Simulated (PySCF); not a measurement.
**C$_{4}$H$_{8}$N$_{2}$Si: geometry relaxation**

C$_{4}$H$_{8}$N$_{2}$Si, SMILES Cc1cnn([SiH3])c1, computed with PBE0-D3(BJ)/def2-SVP geometry optimisation from the GFN2-xTB point and Hessian, gas phase (PySCF 2.14.0).

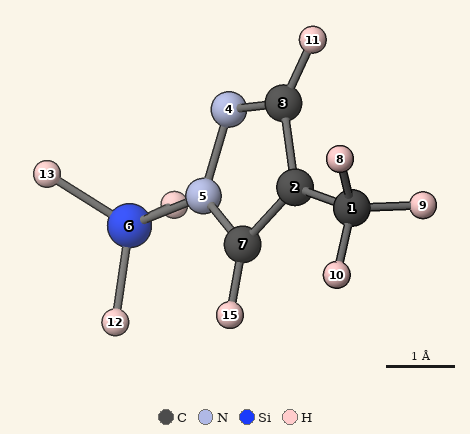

**Figure 1.** The starting structure (ball-and-stick view, seen at a tilt; atoms are numbered from 1 in the order of the input).

### Input
```
{"job": {"xc": "PBE0", "basis": "def2-SVP", "kind": "refine"}, "charge": 0, "multiplicity": 1}
C     -2.553176    -0.062733    -0.400662
C     -1.133818    -0.052001     0.047755
C     -0.645841    -0.208325     1.364078
N      0.664097    -0.155766     1.397225
N      1.073748     0.032346     0.131190
Si     2.801289     0.145581    -0.146681
C      0.004578     0.098209    -0.702163
H     -3.157498     0.582872     0.234614
H     -2.963083    -1.071365    -0.341756
H     -2.628931     0.282040    -1.429280
H     -1.208654    -0.352364     2.265917
H      2.920309     0.338362    -1.592586
H      3.288568     1.295160     0.608656
H      3.395169    -1.111481     0.296557
H      0.138828     0.247454    -1.754777
```

The first line tells a small driver script what to run in PySCF; the rest is the geometry in Å.

Hardware: 1 CPU thread, shared host.

Command:
```bash
OMP_NUM_THREADS=1 python <driver script> task.json out
```

### Log
```
step      E/eV     max force
  0    -15116.47344   0.8934
  1    -15116.55305   0.2182
  2    -15116.55430   0.1241
  3    -15116.55551   0.0713
  4    -15116.55509   0.0726
  5    -15116.54131   0.4242
  6    -15116.55576   0.0658
  7    -15116.55571   0.0843
  8    -15116.55589   0.0576
  9    -15116.55579   0.0767
 10    -15116.55607   0.0288
 11    -15116.55611   0.0134
```

### Trajectory as extended XYZ (Å, eV, eV/Å), 12 frames, from step=0 to step=11
```
15
Properties=species:S:1:pos:R:3:forces:R:3 step=0 energy=-15116.47344
C    -2.5532   -0.0627   -0.4007    0.4800  -0.0340   0.1030
C    -1.1338   -0.0520    0.0478   -0.3940   0.0100  -0.0630
C    -0.6458   -0.2083    1.3641    0.2210   0.0710  -0.4930
N     0.6641   -0.1558    1.3972    0.7410  -0.0340   0.4980
N     1.0737    0.0323    0.1312   -0.7440  -0.1030   0.4280
Si    2.8013    0.1456   -0.1467   -0.2050  -0.0180   0.0860
C     0.0046    0.0982   -0.7022    0.0110   0.0170  -0.0730
H    -3.1575    0.5829    0.2346   -0.3040   0.2350   0.1560
H    -2.9631   -1.0714   -0.3418   -0.2510  -0.3290  -0.0270
H    -2.6289    0.2820   -1.4293   -0.1550   0.1160  -0.3660
H    -1.2087   -0.3524    2.2659   -0.3360  -0.0910   0.5900
H     2.9203    0.3384   -1.5926    0.1700   0.0740  -0.5090
H     3.2886    1.2952    0.6087    0.3630   0.4010   0.2290
H     3.3952   -1.1115    0.2966    0.3980  -0.4130   0.1230
H     0.1388    0.2475   -1.7548    0.0040   0.0960  -0.6810
15
Properties=species:S:1:pos:R:3:forces:R:3 step=1 energy=-15116.55305
C    -2.5649   -0.0655   -0.4076   -0.0630   0.0210   0.0070
C    -1.1488   -0.0565    0.0542   -0.0350   0.0020  -0.0300
C    -0.6583   -0.2207    1.3750   -0.0060   0.0020  -0.0090
N     0.6569   -0.1667    1.4240    0.1700  -0.0150   0.1360
N     1.0615    0.0310    0.1573   -0.1010  -0.0060   0.0450
Si    2.8031    0.1495   -0.1413    0.0940  -0.0120   0.0060
C    -0.0029    0.1027   -0.6932   -0.0050   0.0050  -0.0410
H    -3.1750    0.6530    0.1655    0.0090  -0.0450  -0.0600
H    -3.0212   -1.0611   -0.2772   -0.0170   0.0440  -0.0250
H    -2.6356    0.2028   -1.4721   -0.0340  -0.0180   0.0380
H    -1.2324   -0.3737    2.2866   -0.0490  -0.0180   0.0930
H     2.9330    0.3828   -1.6023    0.0040   0.0170  -0.0990
H     3.3740    1.2847    0.6230    0.0130   0.0720   0.0480
H     3.4753   -1.1159    0.2448    0.0110  -0.0670   0.0230
H     0.1309    0.2616   -1.7586    0.0100   0.0190  -0.1300
15
Properties=species:S:1:pos:R:3:forces:R:3 step=2 energy=-15116.55430
C    -2.5681   -0.0664   -0.4066    0.0890  -0.0330   0.0110
C    -1.1497   -0.0522    0.0559   -0.0050   0.0060  -0.0050
C    -0.6553   -0.2046    1.3791   -0.0170  -0.0070   0.0210
N     0.6624   -0.1527    1.4265    0.0080   0.0010  -0.0010
N     1.0619    0.0322    0.1552    0.0100  -0.0040  -0.0050
Si    2.8098    0.1434   -0.1421   -0.0160   0.0210  -0.0080
C    -0.0036    0.0978   -0.6967    0.0030   0.0040  -0.0050
H    -3.2012    0.5736    0.2204   -0.0640   0.0800   0.0700
H    -2.9955   -1.0787   -0.3710   -0.0340  -0.0890   0.0140
H    -2.6543    0.2891   -1.4400   -0.0010   0.0370  -0.0950
H    -1.2289   -0.3480    2.2962    0.0030   0.0000  -0.0050
H     2.9453    0.3460   -1.6119    0.0020  -0.0010  -0.0100
H     3.3735    1.3008    0.6016    0.0030   0.0050   0.0080
H     3.4701   -1.1192    0.2787    0.0150  -0.0230   0.0090
H     0.1290    0.2468   -1.7673    0.0020   0.0020   0.0020
15
Properties=species:S:1:pos:R:3:forces:R:3 step=3 energy=-15116.55551
C    -2.5694   -0.0585   -0.4051   -0.0460   0.0110   0.0010
C    -1.1494   -0.0572    0.0550    0.0080  -0.0040   0.0140
C    -0.6522   -0.2377    1.3751   -0.0010   0.0040  -0.0040
N     0.6665   -0.1868    1.4211   -0.0480   0.0090  -0.0520
N     1.0631    0.0246    0.1523    0.0250  -0.0020  -0.0080
Si    2.8122    0.1517   -0.1416   -0.0530   0.0020  -0.0050
C    -0.0043    0.1088   -0.6969    0.0070  -0.0030   0.0170
H    -3.1816    0.6572    0.1690    0.0390  -0.0360  -0.0280
H    -3.0349   -1.0519   -0.2859    0.0260   0.0440  -0.0030
H    -2.6452    0.2177   -1.4677    0.0070  -0.0160   0.0410
H    -1.2239   -0.4010    2.2909    0.0160   0.0020  -0.0280
H     2.9501    0.3431   -1.6145    0.0040  -0.0030   0.0250
H     3.3595    1.3227    0.5955    0.0090  -0.0130  -0.0060
H     3.4778   -1.1042    0.2964    0.0110   0.0130  -0.0070
H     0.1271    0.2796   -1.7655   -0.0050  -0.0070   0.0420
15
Properties=species:S:1:pos:R:3:forces:R:3 step=4 energy=-15116.55509
C    -2.5686   -0.0735   -0.4074   -0.0490   0.0270  -0.0160
C    -1.1499   -0.0564    0.0548    0.0030  -0.0020   0.0000
C    -0.6552   -0.2024    1.3794    0.0090  -0.0040  -0.0060
N     0.6627   -0.1444    1.4268   -0.0160  -0.0080  -0.0040
N     1.0620    0.0383    0.1549    0.0030   0.0120  -0.0010
Si    2.8105    0.1481   -0.1418    0.0300  -0.0240  -0.0070
C    -0.0038    0.0962   -0.6977    0.0020  -0.0020   0.0010
H    -3.1855    0.6447    0.1592    0.0370  -0.0480  -0.0400
H    -3.0254   -1.0693   -0.2772    0.0150   0.0450  -0.0050
H    -2.6448    0.1905   -1.4738    0.0050  -0.0220   0.0670
H    -1.2280   -0.3456    2.2968    0.0000   0.0000   0.0000
H     2.9443    0.4260   -1.6026    0.0000  -0.0060   0.0470
H     3.3808    1.2587    0.6694   -0.0090  -0.0280  -0.0300
H     3.4675   -1.1446    0.2062   -0.0280   0.0570  -0.0100
H     0.1290    0.2417   -1.7688   -0.0010   0.0020   0.0050
15
Properties=species:S:1:pos:R:3:forces:R:3 step=5 energy=-15116.54131
C    -2.5683   -0.0533   -0.4068    0.2430  -0.0690   0.0190
C    -1.1522   -0.0610    0.0534   -0.0620   0.0240  -0.0760
C    -0.6649   -0.2295    1.3721    0.0180  -0.0110   0.0000
N     0.6490   -0.1830    1.4212    0.2880  -0.0460   0.3080
N     1.0590    0.0113    0.1579   -0.1650  -0.0030   0.0530
Si    2.7945    0.1524   -0.1398    0.3420  -0.0360   0.0510
C    -0.0047    0.0904   -0.6910   -0.0510   0.0140  -0.0950
H    -3.1662    0.6496    0.1782   -0.1880   0.1810   0.1150
H    -3.0231   -1.0434   -0.2973   -0.1380  -0.1930   0.0110
H    -2.6373    0.2318   -1.4591   -0.0550   0.0650  -0.2090
H    -1.2383   -0.3851    2.2807   -0.0970  -0.0160   0.1730
H     2.9328    0.3578   -1.5997   -0.0340   0.0270  -0.1880
H     3.3727    1.3047    0.5934   -0.0590   0.1070   0.0650
H     3.5141   -1.0817    0.2684   -0.0750  -0.0850   0.0260
H     0.1284    0.2471   -1.7535    0.0320   0.0430  -0.2520
15
Properties=species:S:1:pos:R:3:forces:R:3 step=6 energy=-15116.55576
C    -2.5687   -0.0694   -0.4065   -0.0450   0.0010  -0.0120
C    -1.1499   -0.0562    0.0544   -0.0040  -0.0020  -0.0090
C    -0.6542   -0.2239    1.3754   -0.0100   0.0000   0.0110
N     0.6630   -0.1635    1.4228    0.0200  -0.0010   0.0130
N     1.0613    0.0429    0.1544   -0.0020  -0.0050   0.0040
Si    2.8094    0.1492   -0.1412   -0.0100   0.0320   0.0030
C    -0.0051    0.1126   -0.6961   -0.0040   0.0010  -0.0060
H    -3.1769    0.6691    0.1425    0.0230  -0.0410  -0.0400
H    -3.0347   -1.0576   -0.2499    0.0170   0.0620  -0.0140
H    -2.6409    0.1678   -1.4792   -0.0070  -0.0160   0.0630
H    -1.2259   -0.3843    2.2905   -0.0010  -0.0040   0.0020
H     2.9488    0.3939   -1.6032   -0.0030  -0.0010  -0.0300
H     3.3824    1.2788    0.6361    0.0020   0.0140   0.0140
H     3.4609   -1.1288    0.2423    0.0220  -0.0410   0.0110
H     0.1260    0.2774   -1.7642    0.0010   0.0000  -0.0100
15
Properties=species:S:1:pos:R:3:forces:R:3 step=7 energy=-15116.55571
C    -2.5684   -0.0635   -0.4065    0.0590  -0.0190   0.0300
C    -1.1496   -0.0582    0.0550   -0.0070   0.0030   0.0010
C    -0.6546   -0.2284    1.3762   -0.0090  -0.0010   0.0060
N     0.6629   -0.1731    1.4238    0.0150   0.0050   0.0030
N     1.0620    0.0323    0.1554   -0.0020  -0.0080  -0.0030
Si    2.8094    0.1510   -0.1415   -0.0230   0.0040   0.0020
C    -0.0042    0.1063   -0.6954    0.0020   0.0030   0.0000
H    -3.1773    0.6595    0.1542   -0.0360   0.0550   0.0380
H    -3.0337   -1.0512   -0.2724   -0.0230  -0.0570   0.0090
H    -2.6412    0.1945   -1.4699   -0.0050   0.0190  -0.0820
H    -1.2271   -0.3873    2.2911    0.0000  -0.0030   0.0000
H     2.9447    0.3751   -1.6069    0.0010   0.0030  -0.0330
H     3.3720    1.2965    0.6185    0.0100   0.0270   0.0210
H     3.4730   -1.1155    0.2601    0.0170  -0.0340   0.0110
H     0.1277    0.2700   -1.7637    0.0010   0.0020  -0.0030
15
Properties=species:S:1:pos:R:3:forces:R:3 step=8 energy=-15116.55589
C    -2.5685   -0.0596   -0.4058   -0.0500  -0.0080  -0.0110
C    -1.1497   -0.0590    0.0551   -0.0030   0.0010  -0.0100
C    -0.6542   -0.2348    1.3752   -0.0120  -0.0010   0.0100
N     0.6633   -0.1826    1.4219    0.0280   0.0000   0.0160
N     1.0625    0.0251    0.1540   -0.0070  -0.0050   0.0030
Si    2.8094    0.1519   -0.1413   -0.0160   0.0240   0.0050
C    -0.0041    0.1049   -0.6954   -0.0040   0.0030  -0.0070
H    -3.1753    0.6706    0.1551    0.0260  -0.0320  -0.0300
H    -3.0391   -1.0483   -0.2679    0.0210   0.0530  -0.0080
H    -2.6404    0.1966   -1.4737   -0.0030  -0.0130   0.0470
H    -1.2261   -0.3960    2.2900   -0.0010  -0.0020   0.0020
H     2.9451    0.3665   -1.6084    0.0010   0.0020  -0.0290
H     3.3644    1.3074    0.6110    0.0040   0.0150   0.0120
H     3.4809   -1.1065    0.2713    0.0150  -0.0390   0.0110
H     0.1274    0.2716   -1.7631    0.0010   0.0030  -0.0110
15
Properties=species:S:1:pos:R:3:forces:R:3 step=9 energy=-15116.55579
C    -2.5691   -0.0592   -0.4053    0.0100   0.0200  -0.0130
C    -1.1499   -0.0583    0.0549    0.0100  -0.0020   0.0190
C    -0.6540   -0.2362    1.3755    0.0320   0.0040  -0.0260
N     0.6646   -0.1845    1.4220   -0.0430  -0.0040  -0.0170
N     1.0623    0.0241    0.1535    0.0030   0.0110  -0.0010
Si    2.8095    0.1536   -0.1411    0.0450  -0.0500  -0.0080
C    -0.0045    0.1067   -0.6961    0.0020  -0.0060   0.0100
H    -3.1763    0.6671    0.1565   -0.0040   0.0100   0.0110
H    -3.0381   -1.0463   -0.2721   -0.0110  -0.0290   0.0100
H    -2.6431    0.2004   -1.4705    0.0050   0.0010  -0.0090
H    -1.2260   -0.3996    2.2899   -0.0010   0.0010   0.0030
H     2.9461    0.3582   -1.6134   -0.0030   0.0000   0.0440
H     3.3638    1.3148    0.6078   -0.0120  -0.0200  -0.0160
H     3.4829   -1.1084    0.2805   -0.0330   0.0660  -0.0210
H     0.1272    0.2755   -1.7641   -0.0010  -0.0030   0.0140
15
Properties=species:S:1:pos:R:3:forces:R:3 step=10 energy=-15116.55607
C    -2.5692   -0.0612   -0.4058    0.0270  -0.0010   0.0100
C    -1.1498   -0.0581    0.0546   -0.0040  -0.0020   0.0000
C    -0.6538   -0.2335    1.3748   -0.0010   0.0000   0.0040
N     0.6640   -0.1801    1.4215   -0.0030   0.0010   0.0000
N     1.0621    0.0284    0.1533    0.0010  -0.0030   0.0000
Si    2.8095    0.1515   -0.1411   -0.0050   0.0110  -0.0020
C    -0.0046    0.1074   -0.6962   -0.0010   0.0010  -0.0010
H    -3.1754    0.6665    0.1550   -0.0120   0.0120   0.0040
H    -3.0365   -1.0490   -0.2680   -0.0090  -0.0100   0.0010
H    -2.6420    0.1949   -1.4717   -0.0050   0.0010  -0.0140
H    -1.2255   -0.3953    2.2897   -0.0010  -0.0020   0.0010
H     2.9475    0.3665   -1.6087   -0.0010  -0.0010  -0.0130
H     3.3665    1.3058    0.6122    0.0040   0.0090   0.0090
H     3.4761   -1.1107    0.2723    0.0100  -0.0170   0.0040
H     0.1267    0.2749   -1.7640    0.0010   0.0000  -0.0030
15
Properties=species:S:1:pos:R:3:forces:R:3 step=11 energy=-15116.55611
C    -2.5688   -0.0592   -0.4055   -0.0130  -0.0030  -0.0010
C    -1.1497   -0.0587    0.0549    0.0010   0.0010  -0.0020
C    -0.6538   -0.2365    1.3748   -0.0040  -0.0010   0.0020
N     0.6640   -0.1844    1.4214    0.0080   0.0000   0.0010
N     1.0625    0.0251    0.1534   -0.0010   0.0000   0.0010
Si    2.8099    0.1526   -0.1412   -0.0010   0.0000   0.0020
C    -0.0044    0.1067   -0.6959    0.0010   0.0000   0.0000
H    -3.1752    0.6692    0.1556    0.0050  -0.0030  -0.0050
H    -3.0388   -1.0468   -0.2690    0.0040   0.0100   0.0010
H    -2.6421    0.1981   -1.4718    0.0010  -0.0030   0.0050
H    -1.2257   -0.3997    2.2895    0.0010   0.0000  -0.0010
H     2.9465    0.3602   -1.6108    0.0000   0.0010   0.0020
H     3.3636    1.3124    0.6078   -0.0010  -0.0020  -0.0010
H     3.4807   -1.1066    0.2785    0.0000   0.0020  -0.0010
H     0.1270    0.2755   -1.7636    0.0000   0.0000   0.0000
```

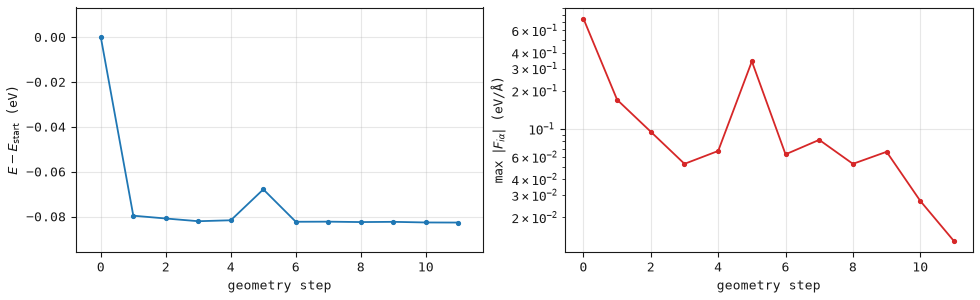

**Figure 2.** Progress of the relaxation, step by step (steps are counted from 0).

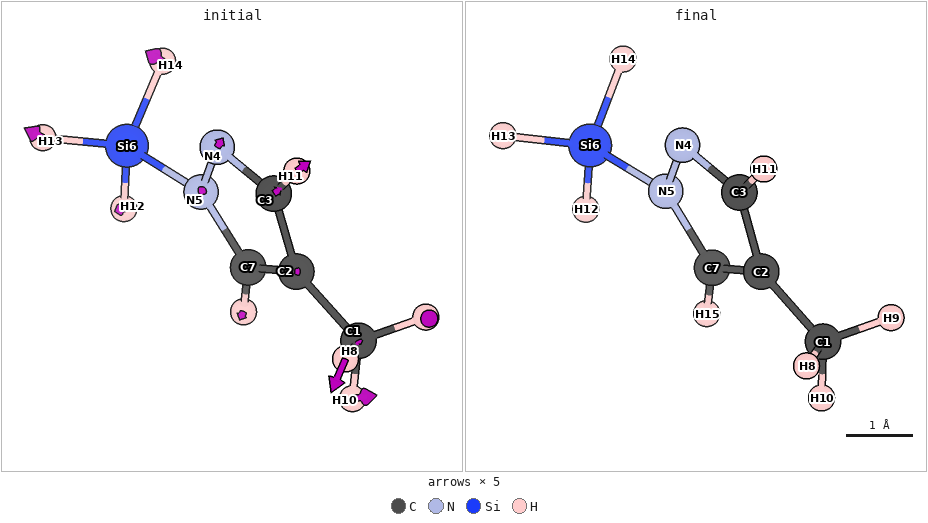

**Figure 3.** Before (left) and after (right) the relaxation, at one scale (ball-and-stick view, seen at a tilt). The pink arrows give the displacements, magnified 5 times. The atom that moves furthest after the best rigid fit is H8 (0.12 Å). By element the largest moves are H 0.12 Å, N 0.04 Å, C 0.03 Å, Si 0.01 Å. Among the contacts that change: Si6–H12 1.464 → 1.490 Å, N5–Si6 1.753 → 1.777 Å, C3–H11 1.073 → 1.091 Å, C1–H10 1.087 → 1.099 Å. Among the angles that change: N5–Si6–H13 107.3° → 109.8°, H13–Si6–H14 112.7° → 110.5°. After 11 geometry steps the energy has fallen by 0.083 eV. The largest force component goes from 0.74 to 0.013 eV/Å. (Atoms are counted from 1 in the order of the input.)

### Key numbers

```json
{"quantity": "outcome", "value": "converged"}
{"quantity": "total energy", "value": "−555.523195 hartree"}
{"quantity": "wall time", "value": "98 s"}
{"quantity": "peak memory", "value": "0.66 GiB"}
```

Hardware used: one thread of AMD EPYC 9R45. The machine was shared with other jobs.
